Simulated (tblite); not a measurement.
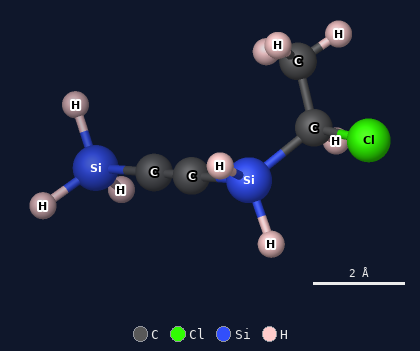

**Figure 1.** The starting structure (ball-and-stick view, seen at a tilt).

## Run report: C₄H₉ClSi₂, geometry relaxation (part 1 of 4)

The run: geometry relaxation of C₄H₉ClSi₂. Method and program: GFN2-xTB geometry optimisation, gas phase (tblite 0.8.0).

What the program printed:
```
step      E/eV     max force
  0    -573.79399    1.666
  1    -573.80417    3.228
  2    -573.86724    0.408
  3    -573.87469    0.235
  4    -573.88252    0.232
  5    -573.88611    0.165
  6    -573.88921    0.118
  7    -573.89198    0.141
  8    -573.89519    0.164
  9    -573.89814    0.165
 10    -573.90031    0.141
 11    -573.90152    0.073
 12    -573.90222    0.060
 13    -573.90273    0.049
 14    -573.90311    0.061
 15    -573.90338    0.045
 16    -573.90355    0.042
 17    -573.90370    0.033
 18    -573.90386    0.036
 19    -573.90404    0.040
 20    -573.90421    0.033
 21    -573.90435    0.030
 22    -573.90449    0.035
 23    -573.90468    0.037
 24    -573.90494    0.041
 25    -573.90525    0.043
 26    -573.90554    0.039
 27    -573.90577    0.035
 28    -573.90595    0.028
 29    -573.90608    0.024
 30    -573.90617    0.023
 31    -573.90624    0.019
 32    -573.90631    0.022
 33    -573.90639    0.027
 34    -573.90647    0.024
 35    -573.90655    0.024
 36    -573.90660    0.020
 37    -573.90665    0.023
 38    -573.90670    0.018
 39    -573.90676    0.021
 40    -573.90684    0.028
 41    -573.90696    0.037
 42    -573.90712    0.042
 43    -573.90728    0.036
 44    -573.90741    0.039
 45    -573.90753    0.037
 46    -573.90771    0.053
 47    -573.90798    0.067
 48    -573.90828    0.055
 49    -573.90849    0.030
 50    -573.90862    0.025
 51    -573.90872    0.028
 52    -573.90884    0.033
 53    -573.90896    0.025
 54    -573.90905    0.024
 55    -573.90912    0.026
 56    -573.90922    0.035
 57    -573.90936    0.043
 58    -573.90949    0.032
 59    -573.90958    0.026
 60    -573.90963    0.025
 61    -573.90970    0.027
 62    -573.90978    0.032
 63    -573.90986    0.022
 64    -573.90991    0.015
 65    -573.90994    0.013
 66    -573.90996    0.021
 67    -573.91000    0.024
 68    -573.91003    0.017
 69    -573.91005    0.011
 70    -573.91007    0.011
 71    -573.91009    0.013
 72    -573.91011    0.014
 73    -573.91012    0.008
```

Trajectory as extended XYZ (Å, eV, eV/Å), 50 of the 74 frames kept, from step=0 to step=73:
```
16
Properties=species:S:1:pos:R:3:forces:R:3 step=0 energy=-573.79399
C    -2.2459    1.0098    0.2386   -0.3720   0.5120  -0.1440
C    -1.8969   -0.2855    0.9349    0.1340   0.6480   0.6330
Cl   -3.3925   -1.1875    1.3310   -0.1170  -0.0410  -0.0050
Si   -0.7716   -1.4405   -0.0159    0.9370  -1.2190  -0.6130
C     0.8939   -0.6522   -0.3576   -1.4160  -0.4970   0.3300
C     1.9547   -0.1425   -0.5984    1.4760   0.7010  -0.3250
Si    3.6221    0.6421   -0.9658   -0.0050   0.0390   0.1770
H    -1.3530    1.6121    0.0296   -0.1040  -0.3230   0.0630
H    -2.9074    1.6228    0.8666    0.1240  -0.1590  -0.1220
H    -2.7716    0.8332   -0.7086    0.1970  -0.0460   0.2340
H    -1.4289   -0.0566    1.9053   -0.2160   0.0210  -0.1180
H    -0.5400   -2.6996    0.7684   -0.0780   0.5340  -0.1670
H    -1.4058   -1.8282   -1.2898    0.0440   0.1650   0.0960
H     3.4404    1.9391   -1.6572   -0.1010  -0.2580   0.1250
H     4.3625    0.8904    0.3020   -0.2970  -0.1150  -0.2700
H     4.4323   -0.2481   -1.8183   -0.2070   0.0380   0.1060
16
Properties=species:S:1:pos:R:3:forces:R:3 step=1 energy=-573.80417
C    -2.2512    1.0171    0.2365   -0.0810   0.1540   0.0290
C    -1.8949   -0.2762    0.9439    0.1740   0.1710  -0.0730
Cl   -3.3941   -1.1881    1.3309   -0.0290   0.0130  -0.0090
Si   -0.7582   -1.4579   -0.0246    0.0920  -0.6990  -0.1920
C     0.8737   -0.6593   -0.3529    2.8060   1.4660  -0.6280
C     1.9757   -0.1325   -0.6030   -2.6520  -1.2640   0.6110
Si    3.6220    0.6426   -0.9633    0.2980   0.1680   0.0240
H    -1.3544    1.6075    0.0305   -0.0350  -0.2070   0.0290
H    -2.9057    1.6205    0.8648   -0.0450   0.0260  -0.0060
H    -2.7688    0.8325   -0.7053    0.0850  -0.0690   0.0710
H    -1.4320   -0.0563    1.9036   -0.0740   0.1180   0.1810
H    -0.5411   -2.6919    0.7660   -0.0260   0.2840  -0.0420
H    -1.4052   -1.8258   -1.2884   -0.0060   0.1090  -0.0200
H     3.4390    1.9354   -1.6554   -0.0980  -0.2030   0.0980
H     4.3583    0.8888    0.2981   -0.2260  -0.0910  -0.1650
H     4.4293   -0.2476   -1.8168   -0.1830   0.0250   0.0910
16
Properties=species:S:1:pos:R:3:forces:R:3 step=3 energy=-573.87469
C    -2.2536    1.0214    0.2373   -0.0070  -0.0340   0.0420
C    -1.8897   -0.2711    0.9424    0.2040  -0.0640  -0.0850
Cl   -3.3948   -1.1876    1.3305    0.0610   0.0500  -0.0380
Si   -0.7480   -1.4743   -0.0322    0.1350   0.0070  -0.1000
C     0.8898   -0.6479   -0.3566   -0.0840   0.0250   0.0050
C     1.9639   -0.1381   -0.5999    0.2080   0.1050  -0.0310
Si    3.6238    0.6443   -0.9613   -0.0630  -0.0240   0.0160
H    -1.3552    1.6014    0.0313    0.0450  -0.0860   0.0030
H    -2.9072    1.6215    0.8648   -0.0810   0.0720   0.0300
H    -2.7663    0.8304   -0.7032    0.0320  -0.0580   0.0110
H    -1.4344   -0.0528    1.9087   -0.0690   0.0920   0.0830
H    -0.5416   -2.6842    0.7654    0.0320   0.0380   0.0850
H    -1.4054   -1.8226   -1.2895   -0.0240   0.0630  -0.1060
H     3.4358    1.9295   -1.6525   -0.1050  -0.1090   0.0510
H     4.3515    0.8861    0.2936   -0.1390  -0.0610  -0.0210
H     4.4238   -0.2471   -1.8141   -0.1430  -0.0140   0.0560
16
Properties=species:S:1:pos:R:3:forces:R:3 step=4 energy=-573.88252
C    -2.2542    1.0214    0.2393   -0.0080  -0.0340   0.0090
C    -1.8812   -0.2719    0.9375    0.1040  -0.0250   0.1460
Cl   -3.3930   -1.1857    1.3292    0.1170   0.0450  -0.0630
Si   -0.7402   -1.4792   -0.0378    0.0450   0.1300  -0.0730
C     0.8925   -0.6433   -0.3577   -0.1650  -0.0430   0.0150
C     1.9670   -0.1365   -0.6000    0.2030   0.1070  -0.0320
Si    3.6222    0.6440   -0.9600   -0.0520  -0.0330  -0.0150
H    -1.3540    1.5965    0.0317    0.0490  -0.0290   0.0000
H    -2.9108    1.6245    0.8660   -0.0010  -0.0120  -0.0150
H    -2.7645    0.8277   -0.7024    0.0220  -0.0420   0.0220
H    -1.4372   -0.0482    1.9142   -0.0750   0.0250  -0.0900
H    -0.5407   -2.6805    0.7681    0.0500  -0.0220   0.0990
H    -1.4064   -1.8194   -1.2935   -0.0030   0.0530  -0.0960
H     3.4313    1.9238   -1.6498   -0.1090  -0.0270   0.0080
H     4.3445    0.8831    0.2913   -0.0780  -0.0400   0.0690
H     4.4171   -0.2473   -1.8113   -0.1000  -0.0530   0.0160
16
Properties=species:S:1:pos:R:3:forces:R:3 step=6 energy=-573.88921
C    -2.2536    1.0194    0.2420    0.0430  -0.0110  -0.0240
C    -1.8701   -0.2732    0.9380   -0.0650   0.0410   0.0860
Cl   -3.3849   -1.1821    1.3246    0.0910  -0.0200  -0.0530
Si   -0.7318   -1.4785   -0.0460   -0.0690   0.0570   0.0270
C     0.8944   -0.6372   -0.3599   -0.0150   0.0040  -0.0250
C     1.9719   -0.1333   -0.5997   -0.0540  -0.0100   0.0170
Si    3.6192    0.6426   -0.9596    0.0250   0.0100  -0.0040
H    -1.3508    1.5903    0.0321    0.0200   0.0150   0.0010
H    -2.9137    1.6262    0.8661    0.0710  -0.0820  -0.0460
H    -2.7617    0.8225   -0.7005    0.0160  -0.0360   0.0290
H    -1.4423   -0.0422    1.9167    0.0300   0.0000  -0.0350
H    -0.5371   -2.6769    0.7752    0.0440   0.0450   0.0160
H    -1.4071   -1.8132   -1.3022    0.0350   0.0560  -0.0350
H     3.4207    1.9174   -1.6471   -0.1010   0.0480  -0.0310
H     4.3338    0.8780    0.2933   -0.0330  -0.0230   0.1100
H     4.4055   -0.2510   -1.8082   -0.0390  -0.0950  -0.0350
16
Properties=species:S:1:pos:R:3:forces:R:3 step=7 energy=-573.89198
C    -2.2520    1.0180    0.2427    0.0590   0.0040  -0.0340
C    -1.8670   -0.2730    0.9402   -0.0770   0.0480  -0.0110
Cl   -3.3788   -1.1810    1.3211    0.0300  -0.0640  -0.0310
Si   -0.7302   -1.4760   -0.0487   -0.0900  -0.0090   0.0630
C     0.8943   -0.6348   -0.3614    0.0340   0.0240  -0.0350
C     1.9731   -0.1320   -0.5993   -0.1300  -0.0450   0.0300
Si    3.6184    0.6422   -0.9595    0.0470   0.0300   0.0120
H    -1.3488    1.5881    0.0323    0.0130   0.0270  -0.0020
H    -2.9132    1.6249    0.8650    0.0710  -0.0730  -0.0360
H    -2.7601    0.8193   -0.6990    0.0150  -0.0370   0.0140
H    -1.4436   -0.0396    1.9170    0.0810   0.0050   0.0400
H    -0.5343   -2.6744    0.7788    0.0330   0.0910  -0.0320
H    -1.4065   -1.8090   -1.3070    0.0490   0.0610   0.0030
H     3.4134    1.9160   -1.6468   -0.0860   0.0510  -0.0320
H     4.3283    0.8753    0.2972   -0.0270  -0.0190   0.0900
H     4.3995   -0.2551   -1.8078   -0.0220  -0.0930  -0.0410
16
Properties=species:S:1:pos:R:3:forces:R:3 step=9 energy=-573.89814
C    -2.2451    1.0150    0.2418    0.0410   0.0200  -0.0320
C    -1.8626   -0.2703    0.9448    0.0230   0.0160  -0.0950
Cl   -3.3644   -1.1832    1.3117   -0.1040  -0.1260   0.0240
Si   -0.7317   -1.4698   -0.0510   -0.0350  -0.0630   0.0560
C     0.8916   -0.6299   -0.3660    0.0230   0.0180  -0.0210
C     1.9723   -0.1294   -0.5975   -0.1070  -0.0330   0.0150
Si    3.6185    0.6428   -0.9586    0.0060   0.0210   0.0260
H    -1.3428    1.5852    0.0322    0.0200   0.0410  -0.0240
H    -2.9082    1.6182    0.8608    0.0210   0.0110   0.0130
H    -2.7556    0.8097   -0.6955    0.0190  -0.0280  -0.0470
H    -1.4417   -0.0334    1.9197    0.1070   0.0010   0.0940
H    -0.5260   -2.6633    0.7852    0.0080   0.1050  -0.0750
H    -1.4019   -1.7957   -1.3173    0.0520   0.0560   0.0670
H     3.3917    1.9156   -1.6478   -0.0280   0.0000   0.0000
H     4.3140    0.8678    0.3114   -0.0250  -0.0110   0.0050
H     4.3841   -0.2700   -1.8092   -0.0180  -0.0280  -0.0060
16
Properties=species:S:1:pos:R:3:forces:R:3 step=10 energy=-573.90031
C    -2.2416    1.0144    0.2404    0.0140   0.0130  -0.0170
C    -1.8606   -0.2687    0.9456    0.0530  -0.0110  -0.0420
Cl   -3.3612   -1.1873    1.3086   -0.0950  -0.1000   0.0310
Si   -0.7335   -1.4684   -0.0504    0.0120  -0.0200   0.0190
C     0.8896   -0.6286   -0.3680   -0.0170  -0.0010  -0.0050
C     1.9705   -0.1287   -0.5967   -0.0350   0.0010  -0.0030
Si    3.6186    0.6434   -0.9578   -0.0390  -0.0070   0.0170
H    -1.3399    1.5854    0.0316    0.0200   0.0370  -0.0330
H    -2.9053    1.6154    0.8593    0.0010   0.0440   0.0210
H    -2.7534    0.8053   -0.6952    0.0270  -0.0160  -0.0600
H    -1.4384   -0.0314    1.9221    0.0700  -0.0140   0.0430
H    -0.5225   -2.6567    0.7858    0.0050   0.0510  -0.0470
H    -1.3987   -1.7892   -1.3196    0.0350   0.0440   0.0620
H     3.3826    1.9158   -1.6484   -0.0030  -0.0270   0.0180
H     4.3082    0.8647    0.3174   -0.0220  -0.0060  -0.0260
H     4.3780   -0.2766   -1.8100   -0.0270   0.0120   0.0210
16
Properties=species:S:1:pos:R:3:forces:R:3 step=12 energy=-573.90222
C    -2.2387    1.0146    0.2385   -0.0060  -0.0040   0.0050
C    -1.8576   -0.2679    0.9459    0.0000  -0.0180   0.0400
Cl   -3.3625   -1.1946    1.3077    0.0100  -0.0140   0.0150
Si   -0.7341   -1.4676   -0.0492    0.0290   0.0410  -0.0060
C     0.8869   -0.6278   -0.3696   -0.0310  -0.0070   0.0060
C     1.9677   -0.1280   -0.5964    0.0170   0.0230  -0.0140
Si    3.6166    0.6433   -0.9564   -0.0550  -0.0250   0.0020
H    -1.3371    1.5875    0.0294   -0.0040   0.0100  -0.0270
H    -2.9027    1.6153    0.8588    0.0090   0.0340  -0.0080
H    -2.7501    0.8017   -0.6977    0.0420   0.0050  -0.0240
H    -1.4330   -0.0312    1.9246    0.0070  -0.0320  -0.0340
H    -0.5195   -2.6502    0.7843    0.0140  -0.0340   0.0060
H    -1.3949   -1.7824   -1.3183    0.0010   0.0220   0.0130
H     3.3760    1.9147   -1.6479    0.0100  -0.0310   0.0220
H     4.3031    0.8623    0.3206   -0.0150  -0.0020  -0.0300
H     4.3722   -0.2807   -1.8095   -0.0280   0.0300   0.0330
16
Properties=species:S:1:pos:R:3:forces:R:3 step=13 energy=-573.90273
C    -2.2380    1.0147    0.2382   -0.0030  -0.0060   0.0080
C    -1.8567   -0.2682    0.9464   -0.0290  -0.0070   0.0360
Cl   -3.3631   -1.1971    1.3081    0.0460   0.0130   0.0090
Si   -0.7334   -1.4667   -0.0489    0.0110   0.0280   0.0040
C     0.8861   -0.6275   -0.3699   -0.0150   0.0020   0.0050
C     1.9667   -0.1275   -0.5965    0.0030   0.0160  -0.0100
Si    3.6146    0.6426   -0.9560   -0.0340  -0.0140   0.0010
H    -1.3365    1.5883    0.0281   -0.0140  -0.0040  -0.0170
H    -2.9019    1.6164    0.8586    0.0170   0.0180  -0.0240
H    -2.7481    0.8009   -0.6991    0.0410   0.0090  -0.0020
H    -1.4312   -0.0320    1.9248   -0.0050  -0.0310  -0.0340
H    -0.5184   -2.6492    0.7838    0.0160  -0.0410   0.0100
H    -1.3938   -1.7801   -1.3173   -0.0090   0.0150  -0.0050
H     3.3748    1.9135   -1.6471    0.0070  -0.0170   0.0150
H     4.3014    0.8617    0.3203   -0.0100   0.0000  -0.0200
H     4.3700   -0.2807   -1.8084   -0.0210   0.0200   0.0230
16
Properties=species:S:1:pos:R:3:forces:R:3 step=15 energy=-573.90338
C    -2.2368    1.0143    0.2381    0.0080  -0.0020   0.0010
C    -1.8567   -0.2688    0.9479   -0.0200   0.0080  -0.0110
Cl   -3.3610   -1.1998    1.3088    0.0390   0.0200   0.0110
Si   -0.7324   -1.4647   -0.0482   -0.0230  -0.0260   0.0180
C     0.8846   -0.6264   -0.3704    0.0000   0.0130   0.0060
C     1.9648   -0.1263   -0.5970   -0.0280  -0.0010  -0.0010
Si    3.6106    0.6414   -0.9551    0.0090   0.0110   0.0030
H    -1.3362    1.5888    0.0256   -0.0050  -0.0180   0.0020
H    -2.8999    1.6187    0.8569    0.0090   0.0060  -0.0290
H    -2.7433    0.7998   -0.7010    0.0200   0.0050   0.0090
H    -1.4288   -0.0341    1.9242   -0.0060  -0.0140   0.0030
H    -0.5160   -2.6493    0.7837    0.0110  -0.0210  -0.0040
H    -1.3927   -1.7756   -1.3168   -0.0130   0.0090  -0.0110
H     3.3727    1.9111   -1.6454    0.0020   0.0120  -0.0010
H     4.2980    0.8605    0.3195   -0.0010   0.0030   0.0020
H     4.3656   -0.2806   -1.8060   -0.0010  -0.0050   0.0000
16
Properties=species:S:1:pos:R:3:forces:R:3 step=16 energy=-573.90355
C    -2.2363    1.0140    0.2382    0.0090   0.0010  -0.0030
C    -1.8572   -0.2689    0.9483    0.0050   0.0070  -0.0190
Cl   -3.3593   -1.2001    1.3092    0.0130   0.0100   0.0150
Si   -0.7327   -1.4645   -0.0475   -0.0210  -0.0350   0.0110
C     0.8839   -0.6258   -0.3703   -0.0060   0.0100   0.0090
C     1.9639   -0.1258   -0.5973   -0.0270  -0.0010   0.0000
Si    3.6096    0.6413   -0.9548    0.0110   0.0140   0.0020
H    -1.3361    1.5886    0.0249    0.0100  -0.0160   0.0060
H    -2.8991    1.6194    0.8556    0.0000   0.0090  -0.0210
H    -2.7414    0.7996   -0.7013    0.0070   0.0000   0.0010
H    -1.4283   -0.0351    1.9240   -0.0030  -0.0050   0.0150
H    -0.5149   -2.6499    0.7837    0.0070  -0.0130  -0.0090
H    -1.3927   -1.7741   -1.3170   -0.0120   0.0080  -0.0050
H     3.3719    1.9108   -1.6449    0.0010   0.0180  -0.0040
H     4.2969    0.8602    0.3194    0.0020   0.0040   0.0080
H     4.3641   -0.2807   -1.8053    0.0040  -0.0100  -0.0050
16
Properties=species:S:1:pos:R:3:forces:R:3 step=18 energy=-573.90386
C    -2.2350    1.0138    0.2379    0.0070   0.0030  -0.0100
C    -1.8573   -0.2686    0.9483    0.0350  -0.0030  -0.0010
Cl   -3.3562   -1.2000    1.3110   -0.0280  -0.0060   0.0180
Si   -0.7342   -1.4661   -0.0461    0.0030  -0.0170  -0.0140
C     0.8817   -0.6248   -0.3694   -0.0190  -0.0020   0.0110
C     1.9613   -0.1248   -0.5977   -0.0040   0.0090  -0.0010
Si    3.6084    0.6418   -0.9544   -0.0070   0.0040  -0.0020
H    -1.3352    1.5873    0.0241    0.0350  -0.0050   0.0070
H    -2.8978    1.6213    0.8524   -0.0100   0.0100  -0.0050
H    -2.7380    0.7994   -0.7020   -0.0090  -0.0080  -0.0170
H    -1.4277   -0.0370    1.9242    0.0020   0.0100   0.0130
H    -0.5128   -2.6520    0.7830    0.0000  -0.0130  -0.0080
H    -1.3936   -1.7712   -1.3174   -0.0120   0.0020   0.0030
H     3.3711    1.9114   -1.6444    0.0030   0.0170  -0.0040
H     4.2955    0.8600    0.3198    0.0030   0.0040   0.0120
H     4.3623   -0.2815   -1.8045    0.0020  -0.0070  -0.0040
16
Properties=species:S:1:pos:R:3:forces:R:3 step=19 energy=-573.90404
C    -2.2340    1.0138    0.2374    0.0070   0.0010  -0.0120
C    -1.8566   -0.2685    0.9482    0.0280  -0.0080   0.0170
Cl   -3.3550   -1.2001    1.3128   -0.0360  -0.0060   0.0150
Si   -0.7351   -1.4678   -0.0455    0.0150   0.0020  -0.0220
C     0.8799   -0.6242   -0.3685   -0.0170  -0.0060   0.0090
C     1.9593   -0.1240   -0.5980    0.0080   0.0140  -0.0010
Si    3.6074    0.6423   -0.9541   -0.0170  -0.0030  -0.0030
H    -1.3337    1.5863    0.0239    0.0390   0.0000   0.0070
H    -2.8973    1.6228    0.8501   -0.0060   0.0020  -0.0010
H    -2.7361    0.7991   -0.7028   -0.0100  -0.0100  -0.0180
H    -1.4274   -0.0381    1.9248    0.0050   0.0180   0.0050
H    -0.5116   -2.6538    0.7823   -0.0030  -0.0150  -0.0060
H    -1.3945   -1.7694   -1.3175   -0.0130  -0.0030   0.0030
H     3.3709    1.9123   -1.6442    0.0040   0.0120  -0.0020
H     4.2949    0.8601    0.3202    0.0000   0.0040   0.0080
H     4.3613   -0.2820   -1.8040   -0.0030  -0.0010   0.0010
16
Properties=species:S:1:pos:R:3:forces:R:3 step=21 energy=-573.90435
C    -2.2318    1.0138    0.2361    0.0110  -0.0100  -0.0060
C    -1.8546   -0.2687    0.9487   -0.0150  -0.0090   0.0240
Cl   -3.3546   -1.2001    1.3167   -0.0180   0.0110   0.0040
Si   -0.7360   -1.4708   -0.0455    0.0100   0.0200  -0.0090
C     0.8769   -0.6229   -0.3667    0.0080  -0.0040  -0.0030
C     1.9556   -0.1220   -0.5985    0.0090   0.0130   0.0030
Si    3.6050    0.6430   -0.9538   -0.0120  -0.0010  -0.0010
H    -1.3293    1.5844    0.0239    0.0180  -0.0050   0.0060
H    -2.8964    1.6255    0.8459    0.0150  -0.0190  -0.0050
H    -2.7330    0.7981   -0.7052    0.0040  -0.0080  -0.0020
H    -1.4264   -0.0388    1.9261    0.0090   0.0240  -0.0070
H    -0.5096   -2.6579    0.7806   -0.0090  -0.0090  -0.0110
H    -1.3970   -1.7666   -1.3177   -0.0140  -0.0110  -0.0010
H     3.3709    1.9144   -1.6439    0.0050  -0.0010   0.0040
H     4.2936    0.8605    0.3210   -0.0100   0.0010  -0.0050
H     4.3592   -0.2827   -1.8031   -0.0120   0.0090   0.0080
16
Properties=species:S:1:pos:R:3:forces:R:3 step=22 energy=-573.90449
C    -2.2304    1.0135    0.2353    0.0130  -0.0150  -0.0010
C    -1.8539   -0.2690    0.9495   -0.0290  -0.0050   0.0120
Cl   -3.3551   -1.1999    1.3185   -0.0040   0.0200   0.0000
Si   -0.7361   -1.4717   -0.0458   -0.0030   0.0150   0.0050
C     0.8759   -0.6225   -0.3660    0.0190  -0.0010  -0.0080
C     1.9542   -0.1208   -0.5985    0.0010   0.0080   0.0060
Si    3.6036    0.6434   -0.9537    0.0000   0.0070   0.0020
H    -1.3267    1.5834    0.0241    0.0020  -0.0120   0.0050
H    -2.8957    1.6260    0.8440    0.0230  -0.0250  -0.0070
H    -2.7316    0.7974   -0.7062    0.0150  -0.0060   0.0070
H    -1.4257   -0.0383    1.9266    0.0080   0.0220  -0.0080
H    -0.5090   -2.6598    0.7795   -0.0100   0.0000  -0.0170
H    -1.3985   -1.7657   -1.3178   -0.0110  -0.0120   0.0010
H     3.3709    1.9152   -1.6437    0.0050  -0.0050   0.0050
H     4.2927    0.8607    0.3213   -0.0130   0.0000  -0.0100
H     4.3580   -0.2829   -1.8024   -0.0140   0.0100   0.0080
```

Run time: the GFN2-xTB geometry optimisation behind this (16 atoms in its input) took 0.91 s of wall time on one thread of Arm Neoverse N1, with a peak memory of 0.18 GiB. The host was shared with other jobs.
